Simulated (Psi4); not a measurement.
**[SiCl3]+ (SMILES Cl[Si+](Cl)Cl) at MP3/aug-cc-pVDZ**

Aim: the energy change on altering one bond length of [SiCl3]+ at MP3/aug-cc-pVDZ, from 2 runs. 

Program for the calculation: Psi4 1.11.

## (1) The structure to begin with

[SiCl3]+: 4 atoms, total charge +1, spin state singlet. SMILES: `Cl[Si+](Cl)Cl`. The shape is that of a PBE0-D4/def2-TZVP optimisation.

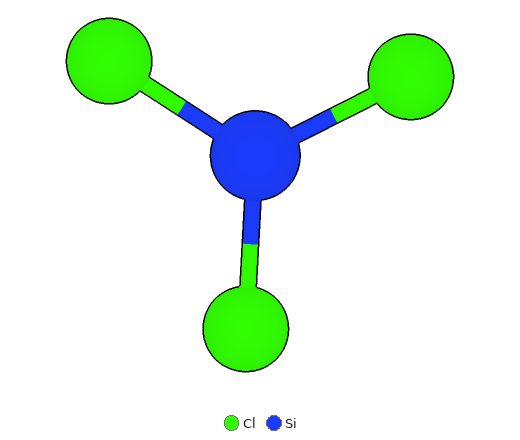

The structure, seen from a chosen angle (chlorine green, silicon blue).

## (2) The energy at MP3/aug-cc-pVDZ

job.json reads:

```json
{
 "schema_name": "qcschema_input",
 "schema_version": 1,
 "molecule": {
  "schema_name": "qcschema_molecule",
  "schema_version": 2,
  "symbols": ["Cl", "Si", "Cl", "Cl"],
  "geometry": [-2.94041385, -1.17597657, 1.87252962, 0.0, -0.00018897, -0.00018897, 3.34859469, -1.26536061, 0.84943189, -0.40818084, 2.44152615, -2.72177254],
  "molecular_charge": 1,
  "molecular_multiplicity": 1,
  "fix_symmetry": "c1",
  "fix_com": true,
  "fix_orientation": true
 },
 "driver": "energy",
 "model": {
  "method": "mp3",
  "basis": "aug-cc-pVDZ"
 },
 "keywords": {
  "reference": "rhf",
  "puream": true,
  "e_convergence": 1e-09,
  "d_convergence": 1e-08,
  "scf_type": "pk",
  "num_frozen_docc": 20,
  "mp_type": "conv"
 }
}
```

Command:

```bash
psi4 --qcschema job.json -n 1 --memory 2200MB
```

stdout:

```text
Psi4 1.11 release

   => Loading Basis Set <=

    Name: AUG-CC-PVDZ
    Role: ORBITAL
    Keyword: BASIS

         ---------------------------------------------------------
                                   SCF
                              RHF Reference
                        1 Threads,   2098 MiB Core
         ---------------------------------------------------------

  ==> Geometry <==

    Molecular point group: c1
    Full point group: C1

    Geometry (in Bohr), charge = 1, multiplicity = 1:

       Center              X                  Y                   Z               Mass
    ------------   -----------------  -----------------  -----------------  -----------------
         CL          -2.940413850000    -1.175976570000     1.872529620000    34.968852682000
         SI           0.000000000000    -0.000188970000    -0.000188970000    27.976926534650
         CL           3.348594690000    -1.265360610000     0.849431890000    34.968852682000
         CL          -0.408180840000     2.441526150000    -2.721772540000    34.968852682000

  Running in c1 symmetry.

  Rotational constants: A =      0.08479  B =      0.08479  C =      0.04239 [cm^-1]
  Rotational constants: A =   2542.00612  B =   2541.86941  C =   1270.96889 [MHz]
  Nuclear repulsion =  330.127151137488966

  Charge       = 1
  Multiplicity = 1
  Electrons    = 64
  Nalpha       = 32
  Nbeta        = 32

  ==> Algorithm <==

  SCF Algorithm Type is PK.
  DIIS enabled.
  MOM disabled.
  Fractional occupation disabled.
  Guess Type is SAD.
  Energy threshold   = 1.00e-09
  Density threshold  = 1.00e-08
  Integral threshold = 1.00e-12

  ==> Primary Basis <==

  Basis Set: AUG-CC-PVDZ
    Blend: AUG-CC-PVDZ
    Number of shells: 44
    Number of basis functions: 108
    Number of Cartesian functions: 116
    Spherical Harmonics?: true
    Max angular momentum: 2

  ==> Integral Setup <==

  Using in-core PK algorithm.
   Calculation information:
      Number of atoms:                   4
      Number of AO shells:              44
      Number of primitives:            212
      Number of atomic orbitals:       116
      Number of basis functions:       108

      Integral cutoff                 1.00e-12
      Number of threads:                 1

  Performing in-core PK
  Using 34650882 doubles for integral storage.
  We computed 480045 shell quartets total.
  Whereas there are 490545 unique shell quartets.

  ==> DiskJK: Disk-Based J/K Matrices <==

    J tasked:                  Yes
    K tasked:                  Yes
    wK tasked:                  No
    Memory [MiB]:             1573
    Schwarz Cutoff:          1E-12

  Minimum eigenvalue in the overlap matrix is 1.3559545565E-03.
  Reciprocal condition number of the overlap matrix is 2.2026661509E-04.
    Using symmetric orthogonalization.

  ==> Pre-Iterations <==

  SCF Guess: Superposition of Atomic Densities via on-the-fly atomic UHF (no occupation information).

   -------------------------
    Irrep   Nso     Nmo
   -------------------------
     A        108     108
   -------------------------
    Total     108     108
   -------------------------

  ==> Iterations <==

                        Total Energy        Delta E     RMS |[F,P]|

   @RHF iter SAD: -1667.71175112676201   -1.66771e+03   0.00000e+00
   @RHF iter   1: -1667.21826018172760    4.93491e-01   2.67303e-03 DIIS/ADIIS
   @RHF iter   2: -1667.26173188215080   -4.34717e-02   1.52307e-03 DIIS/ADIIS
   @RHF iter   3: -1667.27828627774170   -1.65544e-02   2.09327e-04 DIIS/ADIIS
   @RHF iter   4: -1667.27883087728810   -5.44600e-04   4.85171e-05 DIIS
   @RHF iter   5: -1667.27887525834080   -4.43811e-05   1.34445e-05 DIIS
   @RHF iter   6: -1667.27887893534330   -3.67700e-06   2.74168e-06 DIIS
   @RHF iter   7: -1667.27887906972182   -1.34379e-07   4.11214e-07 DIIS
   @RHF iter   8: -1667.27887907274544   -3.02362e-09   8.76899e-08 DIIS
   @RHF iter   9: -1667.27887907292052   -1.75078e-10   2.05408e-08 DIIS
   @RHF iter  10: -1667.27887907293325   -1.27329e-11   1.93742e-09 DIIS
  Energy and wave function converged.

  ==> Post-Iterations <==

    Orbital Energies [Eh]
    ---------------------

    Doubly Occupied:

       1A   -105.092483     2A   -105.092482     3A   -105.092479
       4A    -69.194412     5A    -10.820042     6A    -10.820041
       7A    -10.820036     8A     -8.287300     9A     -8.287299
      10A     -8.287295    11A     -8.284092    12A     -8.284092
      13A     -8.284088    14A     -8.283738    15A     -8.283738
      16A     -8.283735    17A     -6.528426    18A     -4.635406
      19A     -4.634588    20A     -4.634588    21A     -1.398772
      22A     -1.352467    23A     -1.352464    24A     -0.931979
      25A     -0.818583    26A     -0.818580    27A     -0.765301
      28A     -0.728656    29A     -0.728654    30A     -0.713321
      31A     -0.713318    32A     -0.690987

    Virtual:

      33A     -0.180317    34A     -0.153323    35A     -0.072425
      36A     -0.064625    37A     -0.062695    38A     -0.062694
      39A     -0.022513    40A     -0.022510    41A     -0.017113
      42A      0.009037    43A      0.009038    44A      0.018391
      45A      0.018398    46A      0.048786    47A      0.054168
      48A      0.054171    49A      0.056310    50A      0.056310
      51A      0.061076    52A      0.067453    53A      0.113609
      54A      0.113609    55A      0.114624    56A      0.210637
      57A      0.210638    58A      0.259593    59A      0.259595
      60A      0.268287    61A      0.268293    62A      0.291962
      63A      0.296481    64A      0.316776    65A      0.346698
      66A      0.346706    67A      0.355380    68A      0.377295
      69A      0.377298    70A      0.390526    71A      0.443374
      72A      0.443381    73A      0.447165    74A      0.597039
      75A      0.597045    76A      0.598979    77A      0.606463
      78A      0.606468    79A      0.717617    80A      0.785745
      81A      0.795796    82A      0.795800    83A      0.801932
      84A      0.801940    85A      0.804669    86A      0.881722
      87A      0.913449    88A      0.913450    89A      1.022600
      90A      1.022602    91A      1.206395    92A      1.206543
      93A      1.206547    94A      1.208951    95A      1.222172
      96A      1.222186    97A      1.237713    98A      1.238213
      99A      1.263422   100A      1.263432   101A      1.288991
     102A      1.288993   103A      1.349246   104A      1.349254
     105A      1.350590   106A      1.511091   107A      1.511095
     108A      1.718399

    Final Occupation by Irrep:
              A
    DOCC [    32 ]
    NA   [    32 ]
    NB   [    32 ]

  @RHF Final Energy: -1667.27887907293325

   => Energetics <=

    Nuclear Repulsion Energy =            330.1271511374889656
    One-Electron Energy =               -2948.9251709180093712
    Two-Electron Energy =                 951.5191407075870984
    Total Energy =                      -1667.2788790729332504

Computation Completed

Properties will be evaluated at   0.000000,   0.000000,   0.000000 [a0]

Properties computed using the SCF density matrix

 Multipole Moments:

 ------------------------------------------------------------------------------------
     Multipole            Electronic (a.u.)      Nuclear  (a.u.)        Total (a.u.)
 ------------------------------------------------------------------------------------

 L = 1.  Multiply by 2.5417464519 to convert [e a0] to [Debye]
 Dipole X            :          0.0000159            0.0000000            0.0000159
 Dipole Y            :         -0.0007529            0.0005669           -0.0001860
 Dipole Z            :         -0.0007656            0.0005669           -0.0001986
 Magnitude           :                                                    0.0002726

 ------------------------------------------------------------------------------------

	total time  =         21 seconds =       0.35 minutes
 MINTS: Wrapper to libmints.

   Calculation information:
      Number of threads:                 1
      Number of atoms:                   4
      Number of AO shells:              44
      Number of SO shells:              44
      Number of primitives:            212
      Number of atomic orbitals:       116
      Number of basis functions:       108

      Number of irreps:                  1
      Integral cutoff                 1.00e-12
      Number of functions per irrep: [ 108 ]

 OEINTS: Overlap, kinetic, potential, dipole, and quadrupole integrals
         stored in file 35.

      Computing two-electron integrals...done
      Computed 16786265 non-zero two-electron integrals.
        Stored in file 33.

  Module OCC Options:
  ----------------------------------------------------------------------------
  ACTIVE                        => (empty)
  BASIS_RELATIVISTIC            => (empty)
  BENCH                         => (empty)
  CACHELEVEL                    => (empty)
  CCL_ENERGY                    => (empty)
  CC_MAXITER                    => (empty)
  CC_TYPE                       => (empty)
  CEPA_OS_SCALE                 => (empty)
  CEPA_SOS_SCALE                => (empty)
  CEPA_SS_SCALE                 => (empty)
  CEPA_TYPE                     => (empty)
  CI_TYPE                       => (empty)
  CUBEPROP_BASIS_FUNCTIONS      => (empty)
  CUBEPROP_FILEPATH             => (empty)
  CUBEPROP_ISOCONTOUR_THRESHOLD => (empty)
  CUBEPROP_ORBITALS             => (empty)
  CUBEPROP_TASKS                => (empty)
  CUBIC_BASIS_TOLERANCE         => (empty)
  CUBIC_BLOCK_MAX_POINTS        => (empty)
  CUBIC_GRID_OVERAGE            => (empty)
  CUBIC_GRID_SPACING            => (empty)
  CUTOFF                        => (empty)
  DDX                           => (empty)
  DEBUG                         => (empty)
  DERTYPE                       => (empty)
  DF_BASIS_CC                   => (empty)
  DIE_IF_NOT_CONVERGED          => (empty)
  DIIS_MAX_VECS                 => (empty)
  DIIS_MIN_VECS                 => (empty)
  DKH_ORDER                     => (empty)
  DOCC                          => (empty)
  DO_DIIS                       => (empty)
  DO_LEVEL_SHIFT                => (empty)
  DO_SCS                        => (empty)
  DO_SOS                        => (empty)
  E3_SCALE                      => (empty)
  EA_POLES                      => (empty)
  EKT_EA                        => (empty)
  EKT_IP                        => (empty)
  EP_EA_POLES                   => (empty)
  EP_IP_POLES                   => (empty)
  EP_MAXITER                    => (empty)
  EXTERNAL_POTENTIAL_SYMMETRY   => (empty)
  E_CONVERGENCE                 => 1e-09           !
  FREEZE_CORE                   => (empty)
  FREEZE_CORE_POLICY            => (empty)
  FROZEN_DOCC                   => (empty)
  FROZEN_UOCC                   => (empty)
  INTEGRAL_PACKAGE              => (empty)
  IP_POLES                      => (empty)
  LEVEL_SHIFT                   => (empty)
  LITERAL_CFOUR                 => (empty)
  LS_THC_BASIS_TOLERANCE        => (empty)
  LS_THC_DF                     => (empty)
  LS_THC_PRUNING_SCHEME         => (empty)
  LS_THC_RADIAL_POINTS          => (empty)
  LS_THC_SPHERICAL_POINTS       => (empty)
  LS_THC_S_EPSILON              => (empty)
  LS_THC_WEIGHTS_TOLERANCE      => (empty)
  MAT_NUM_COLUMN_PRINT          => (empty)
  MAX_MOGRAD_CONVERGENCE        => (empty)
  MAX_RADIAL_MOMENT             => (empty)
  MBIS_D_CONVERGENCE            => (empty)
  MBIS_MAXITER                  => (empty)
  MBIS_PRUNING_SCHEME           => (empty)
  MBIS_RADIAL_POINTS            => (empty)
  MBIS_SPHERICAL_POINTS         => (empty)
  MOGRAD_DAMPING                => (empty)
  MOLDEN_WITH_VIRTUAL           => (empty)
  MO_MAXITER                    => (empty)
  MO_READ                       => (empty)
  MO_STEP_MAX                   => (empty)
  MO_WRITE                      => (empty)
  MP2_OS_SCALE                  => (empty)
  MP2_SOS_SCALE                 => (empty)
  MP2_SOS_SCALE2                => (empty)
  MP2_SS_SCALE                  => (empty)
  MP2_TYPE                      => (empty)
  MP_TYPE                       => CONV            !
  NAT_ORBS                      => (empty)
  NUM_FROZEN_DOCC               => 20              !
  NUM_FROZEN_UOCC               => (empty)
  NUM_GPUS                      => (empty)
  OCC_ORBS_PRINT                => (empty)
  OEPROP                        => (empty)
  OPT_METHOD                    => (empty)
  ORBITAL_OPTIMIZER_PACKAGE     => (empty)
  ORB_OPT                       => FALSE           !
  ORB_RESP_SOLVER               => (empty)
  ORTH_TYPE                     => (empty)
  OS_SCALE                      => (empty)
  PARENT_SYMMETRY               => (empty)
  PCG_BETA_TYPE                 => (empty)
  PCG_CONVERGENCE               => (empty)
  PCG_MAXITER                   => (empty)
  PCM                           => (empty)
  PE                            => (empty)
  PRINT                         => (empty)
  PRINT_NOONS                   => (empty)
  PROPERTIES                    => (empty)
  PROPERTIES_ORIGIN             => (empty)
  PUREAM                        => TRUE            !
  QC_MODULE                     => (empty)
  RAS1                          => (empty)
  RAS2                          => (empty)
  RAS3                          => (empty)
  RAS4                          => (empty)
  RELATIVISTIC                  => (empty)
  RELAXED                       => (empty)
  REMP_A                        => (empty)
  RESTRICTED_DOCC               => (empty)
  RESTRICTED_UOCC               => (empty)
  RMS_MOGRAD_CONVERGENCE        => (empty)
  R_CONVERGENCE                 => (empty)
  SCF_TYPE                      => PK              !
  SCREENING                     => (empty)
  SCS_TYPE                      => (empty)
  SOCC                          => (empty)
  SOS_TYPE                      => (empty)
  SPIN_SCALE_TYPE               => NONE            !
  SS_SCALE                      => (empty)
  SYMMETRIZE                    => (empty)
  TPDM_ABCD_TYPE                => (empty)
  WFN                           => (empty)
  WFN_TYPE                      => OMP3            !
  WRITER_FILE_LABEL             => (empty)
  ZORA_BASIS_TOLERANCE          => (empty)
  ZORA_NR_DEBUG                 => (empty)
  ZORA_PRUNING_SCHEME           => (empty)
  ZORA_RADIAL_POINTS            => (empty)
  ZORA_SPHERICAL_POINTS         => (empty)

 ==============================================================================
 ==============================================================================
 ==============================================================================

                             MP3

 ==============================================================================
 ==============================================================================
 ==============================================================================

	MO spaces per irreps...

	IRREP   FC    OCC   VIR  FV
	==============================
	   A    20    12    76    0
	==============================

	Computing MP2 energy using SCF MOs (Canonical MP2)...
	==============================================================================
	Nuclear Repulsion Energy (a.u.)    :   330.12715113748897
	SCF Energy (a.u.)                  : -1667.27887907293325
	REF Energy (a.u.)                  : -1667.27887907293325
	Alpha-Alpha Contribution (a.u.)    :    -0.06981803883079
	Alpha-Beta Contribution (a.u.)     :    -0.36808037192066
	Beta-Beta Contribution (a.u.)      :    -0.06981803883079
	Scaled_SS Correlation Energy (a.u.):    -0.04654535922053
	Scaled_OS Correlation Energy (a.u.):    -0.44169644630480
	SCS-MP2 Total Energy (a.u.)        : -1667.76712087845863
	SOS-MP2 Total Energy (a.u.)        : -1667.75738355643011
	SCSN-MP2 Total Energy (a.u.)       : -1667.52463856961776
	SCS-MP2-VDW Total Energy (a.u.)    : -1667.81983998782243
	SOS-PI-MP2 Total Energy (a.u.)     : -1667.79419159362214
	MP2 Correlation Energy (a.u.)      :    -0.50771644958224
	MP2 Total Energy (a.u.)            : -1667.78659552251543
	==============================================================================

	Computing MP3 energy using SCF MOs (Canonical MP3)...
	==============================================================================
	Nuclear Repulsion Energy (a.u.)    :   330.12715113748897
	SCF Energy (a.u.)                  : -1667.27887907293325
	REF Energy (a.u.)                  : -1667.27887907293325
	Alpha-Alpha Contribution (a.u.)    :    -0.06847375967508
	Alpha-Beta Contribution (a.u.)     :    -0.40648243063220
	Beta-Beta Contribution (a.u.)      :    -0.06847375967508
	MP2.5 Correlation Energy (a.u.)    :    -0.52557319978223
	MP2.5 Total Energy (a.u.)          : -1667.80445227271548
	SCS-MP3 Total Energy (a.u.)        : -1667.77604925355854
	3rd Order Energy (a.u.)            :    -0.03571350040011
	MP3 Correlation Energy (a.u.)      :    -0.54342994998235
	MP3 Total Energy (a.u.)            : -1667.82230902291553
	==============================================================================

	total time  =          8 seconds =       0.13 minutes

    Psi4 run time: 0:00:50.35
```

The result, in JSON:

```text
{
 "driver": "energy",
 "model": {
  "method": "mp3",
  "basis": "aug-cc-pVDZ"
 },
 "success": true,
 "return_result": -1667.8223090229155,
 "properties": {
  "calcinfo_nbasis": 108,
  "calcinfo_nmo": 108,
  "calcinfo_nalpha": 32,
  "calcinfo_nbeta": 32,
  "calcinfo_natom": 4,
  "nuclear_repulsion_energy": 330.12715113748897,
  "return_energy": -1667.8223090229155,
  "scf_one_electron_energy": -2948.9251709180094,
  "scf_two_electron_energy": 951.5191407075871,
  "scf_dipole_moment": [1.5944468468198636e-05, -0.00018602967483882793, -0.0001986444619328509],
  "scf_total_energy": -1667.2788790729333,
  "scf_iterations": 10,
  "mp2_same_spin_correlation_energy": -0.13963607766158032,
  "mp2_opposite_spin_correlation_energy": -0.368080371920664,
  "mp2_singles_energy": 0.0,
  "mp2_doubles_energy": -0.5077164495822444,
  "mp2_correlation_energy": -0.5077164495821762,
  "mp2_total_energy": -1667.7865955225154
 }
}
```

It took 52 s on 1 thread of AMD EPYC 7R43 (Zen 3), shared host; peak memory 1 GiB.

[end of part 1 of 2]
